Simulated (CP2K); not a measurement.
**CH3BrSi (SMILES C[Si]Br): PM6**

What is the energy change on altering one bond length of CH3BrSi at PM6? 

The calculation is run with CP2K 2026.2.

1 further run of the same task is left out (set aside as unsound or not needed).

**1. The molecule**

The species is CH3BrSi (6 atoms), meant as a singlet with charge 0. As SMILES, `C[Si]Br`. The shape is that of a PBE0-D4/def2-TZVP optimisation.

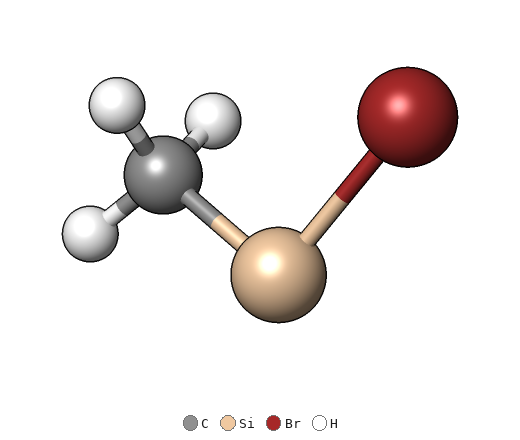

Viewed from a chosen angle; carbon grey, silicon light orange, bromine red, hydrogen white.

**2. The energy at PM6**

molecule.pdb

```
HETATM    1 C    MOL A   1      -0.434   0.379  -0.207  1.00  0.00           C
HETATM    2 Si   MOL A   1       0.013  -0.760   1.231  1.00  0.00          SI
HETATM    3 Br   MOL A   1       1.998  -1.515   0.447  1.00  0.00          BR
HETATM    4 H    MOL A   1       0.332   1.154  -0.326  1.00  0.00           H
HETATM    5 H    MOL A   1      -1.402   0.859  -0.043  1.00  0.00           H
HETATM    6 H    MOL A   1      -0.465  -0.181  -1.148  1.00  0.00           H
END
```

molecule.inp

```
&GLOBAL
   PROJECT_NAME molecule
   RUN_TYPE ENERGY
   PRINT_LEVEL MEDIUM
&END

&FORCE_EVAL
   METHOD QUICKSTEP
   &DFT
      CHARGE 0
      MULTIPLICITY 1
      &QS
         METHOD PM6
         EPS_DEFAULT 1.0E-10
         &SE
            &COULOMB
               CUTOFF [angstrom] 50
               RC_RANGE [angstrom] 0
            &END
            &EXCHANGE
               CUTOFF [angstrom] 50
               RC_RANGE [angstrom] 0
            &END
         &END
      &END
      &POISSON
         PERIODIC NONE
         POISSON_SOLVER ANALYTIC
      &END
      &SCF
         SCF_GUESS ATOMIC
         EPS_SCF 1.0E-06
         MAX_SCF 50
         &OT ON
            MINIMIZER DIIS
            PRECONDITIONER FULL_ALL
         &END
         &OUTER_SCF
            EPS_SCF 1.0E-06
            MAX_SCF 5
         &END
      &END
      &PRINT
         &MOMENTS
            PERIODIC F
            REFERENCE COM
            MAX_MOMENT 1
         &END
         &MO_CUBES
            NLUMO 1
            NHOMO -1
            WRITE_CUBE F
         &END
         &HIRSHFELD OFF
         &END
      &END
   &END
   &SUBSYS
      &CELL
         ABC [angstrom] 13.4 12.7 12.4
         PERIODIC NONE
      &END
      &TOPOLOGY
         COORD_FILE_NAME molecule.pdb
         COORD_FILE_FORMAT PDB
         CONN_FILE_FORMAT OFF
         &CENTER_COORDINATES
         &END
      &END
   &END
&END
```

Launch:

```
$ OMP_NUM_THREADS=1 cp2k.psmp -i molecule.inp -o molecule.out
```

Log, cut to the lines that bear on the results:

```text
CP2K| version string:                                       CP2K version 2026.2
[...]
 GLOBAL| Method name                                                        CP2K
[...]
 GLOBAL| Run type                                                         ENERGY
[...]
                             - Atoms:                                          6
[...]
                             - Spherical basis functions:                     25
[...]
 Number of electrons:                                                         18
[...]
     1 OT DIIS     0.15E+00    0.0     0.31489240       -14.5901844152 -1.46E+01
[...]
    49 OT DIIS     0.15E+00    0.0     0.00000089       -17.0353262021 -9.49E-12
  *** SCF run converged in    49 steps ***
  Core-core repulsion energy [eV]:                            619.51558899154293
  Core Hamiltonian energy [eV]:                              -726.85694824244376
  Two-electron integral energy [eV]:                         -712.42688231421869
  Electronic energy [eV]:                                   -1083.07038939955305
  Total energy [eV]:                                         -463.55480040801024
  Atomic reference energy [eV]:                               464.37997976815484
  Heat of formation [kcal/mol]:                                19.02908961218150
[...]
 SE_DIPOLE| Moment [Debye]          1.83355720      -1.23173548       0.14600083
 SE_DIPOLE| Derivative [a.u.]       0.00000000       0.00000000       0.00000000
 *** WARNING in qs_scf_post_se.F:140 :: Printing of MO cube files not ***
 *** implemented for Semi-Empirical method.                           ***
 ENERGY| Total FORCE_EVAL ( QS ) energy [hartree]            -17.035326202137330
[...]
```

Wall time 0.67 s (1 thread of Arm Neoverse V1, shared host).

**3. The distorted shape**

molecule.pdb

```
HETATM    1 C    MOL A   1      -1.199  -0.396  -0.088  1.00  0.00           C
HETATM    2 Si   MOL A   1      -0.753  -1.536   1.350  1.00  0.00          SI
HETATM    3 Br   MOL A   1       1.233  -2.290   0.566  1.00  0.00          BR
HETATM    4 H    MOL A   1       0.332   1.154  -0.326  1.00  0.00           H
HETATM    5 H    MOL A   1      -2.168   0.084   0.076  1.00  0.00           H
HETATM    6 H    MOL A   1      -1.231  -0.956  -1.029  1.00  0.00           H
END
```

mol.inp

```
&GLOBAL
  PROJECT_NAME mol
  RUN_TYPE ENERGY
  PRINT_LEVEL MEDIUM
&END GLOBAL

&FORCE_EVAL
  METHOD QS
  &DFT
    CHARGE 0
    MULTIPLICITY 1
    # Quickstep
    &QS
      METHOD PM6
      EPS_DEFAULT 1.0E-10
      &SE
        &COULOMB
          CUTOFF [angstrom] 50
          RC_RANGE [angstrom] 0
        &END COULOMB
        &EXCHANGE
          CUTOFF [angstrom] 50
          RC_RANGE [angstrom] 0
        &END EXCHANGE
      &END SE
    &END QS
    &POISSON
      PERIODIC NONE
      POISSON_SOLVER ANALYTIC
    &END POISSON
    &SCF
      SCF_GUESS ATOMIC
      EPS_SCF 1.0E-06
      MAX_SCF 50
      &OT ON
        MINIMIZER DIIS
        PRECONDITIONER FULL_ALL
      &END OT
      &OUTER_SCF
        EPS_SCF 1.0E-06
        MAX_SCF 5
      &END OUTER_SCF
    &END SCF
    # extra output
    &PRINT
      &MOMENTS
        PERIODIC F
        REFERENCE COM
        MAX_MOMENT 1
      &END MOMENTS
      &MO_CUBES
        NLUMO 1
        NHOMO -1
        WRITE_CUBE F
      &END MO_CUBES
      &HIRSHFELD OFF
      &END HIRSHFELD
    &END PRINT
  &END DFT
  &SUBSYS
    # vacuum box
    &CELL
      ABC [angstrom] 13.4 13.4 12.4
      PERIODIC NONE
    &END CELL
    &TOPOLOGY
      COORD_FILE_NAME molecule.pdb
      COORD_FILE_FORMAT PDB
      CONN_FILE_FORMAT OFF
      &CENTER_COORDINATES
      &END CENTER_COORDINATES
    &END TOPOLOGY
  &END SUBSYS
&END FORCE_EVAL
```

Launch:

```
$ OMP_NUM_THREADS=1 cp2k.psmp -i mol.inp > mol.out 2>&1
```

Log, cut to the lines that bear on the results:

```text
CP2K| version string:                                       CP2K version 2026.2
[...]
 GLOBAL| Method name                                                        CP2K
[...]
 GLOBAL| Run type                                                         ENERGY
[...]
                             - Atoms:                                          6
[...]
                             - Spherical basis functions:                     25
[...]
 Number of electrons:                                                         18
[...]
     1 OT DIIS     0.15E+00    0.0     0.31007291       -14.6512421988 -1.47E+01
[...]
     9 OT DIIS     0.15E+00    0.0     0.00000049       -16.8465462441 -9.02E-11
  *** SCF run converged in     9 steps ***
  Core-core repulsion energy [eV]:                            589.14598346077139
  Core Hamiltonian energy [eV]:                              -717.04048727088832
  Two-electron integral energy [eV]:                         -661.04666539157336
  Electronic energy [eV]:                                   -1047.56381996667483
  Total energy [eV]:                                         -458.41783650590355
  Atomic reference energy [eV]:                               464.37997976815484
  Heat of formation [kcal/mol]:                               137.49030077311116
[...]
 SE_DIPOLE| Moment [Debye]          1.22083211      -2.65785528       0.76665352
 SE_DIPOLE| Derivative [a.u.]       0.00000000       0.00000000       0.00000000
 *** WARNING in qs_scf_post_se.F:140 :: Printing of MO cube files not ***
 *** implemented for Semi-Empirical method.                           ***
 ENERGY| Total FORCE_EVAL ( QS ) energy [hartree]            -16.846546244117334
[...]
```

Wall time 0.81 s (1 thread of Arm Neoverse V1, shared host).

**4. Summary of results**

At PM6:

| quantity | value |
| --- | --- |
| first shape: total energy | -17.03533 Eh |
| first shape: dipole moment | 2.21 D |
| first shape: heat of formation | 19.0 kcal/mol |
| distorted shape: total energy | -16.84655 Eh |
| distorted shape: dipole moment | 3.02 D |
| distorted shape: heat of formation | 137.5 kcal/mol |
| energy change with the C1–H4 bond stretched from 1.096 to 2.192 Å | 5.137 eV |

One bond (distorted shape) is far stretched, which a spin-restricted single reference describes badly. With the C1–H4 bond stretched from 1.096 to 2.192 Å the energy rises by 5.14 eV (118 kcal/mol). The first shape isn't relaxed at this level, so the change isn't measured from a minimum. A restricted reference can't describe the breaking bond well at this length.
